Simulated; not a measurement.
# Si on Be(0001): the work function

The potential energy of an electron, averaged over planes parallel to the surface, for a clean slab of Be(0001) and one with Si on its upper face (PBE). Zero is each slab's Fermi level.

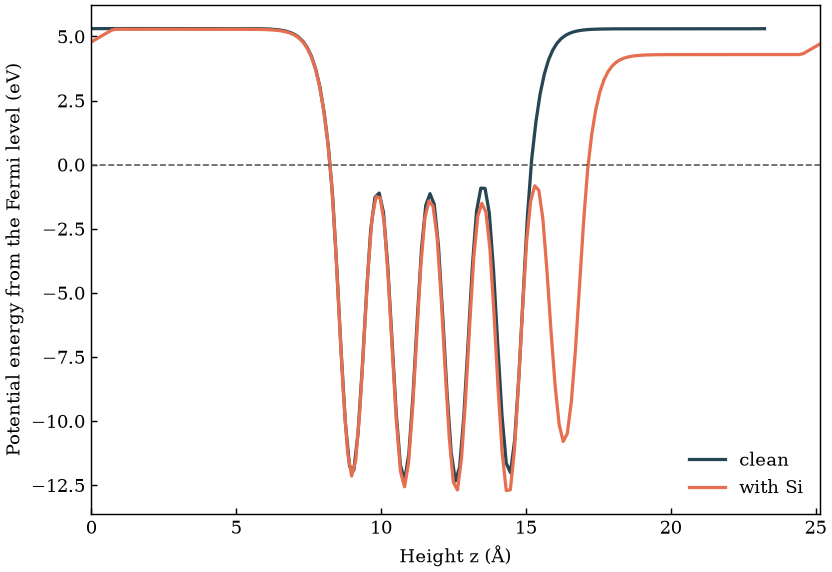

There is one Si atom to 9.1 Å² of surface. Si lowers the work function of the covered face from 5.30 to 4.29 eV; the bare lower face of the same slab stays at 5.28 eV. A drop means that the layer carries a dipole with its positive end outwards, of 0.05 e Å for each adsorbate. The slopes at the cell's edges are the counter-step of the dipole correction.

Values given without a source come from calculations.

Wall times of the underlying runs (PBE, cutoff 420 eV), all on 4 threads of Arm Neoverse V2, shared host:

| run | formula | atoms | k-mesh | wall time |
| --- | --- | --- | --- | --- |
| relaxation of atoms | Be | 4 | 15×15×1 | 2.5 s |
| relaxation of atoms and DOS | Be8Si | 18 | 8×8×1 | 3.1 min |
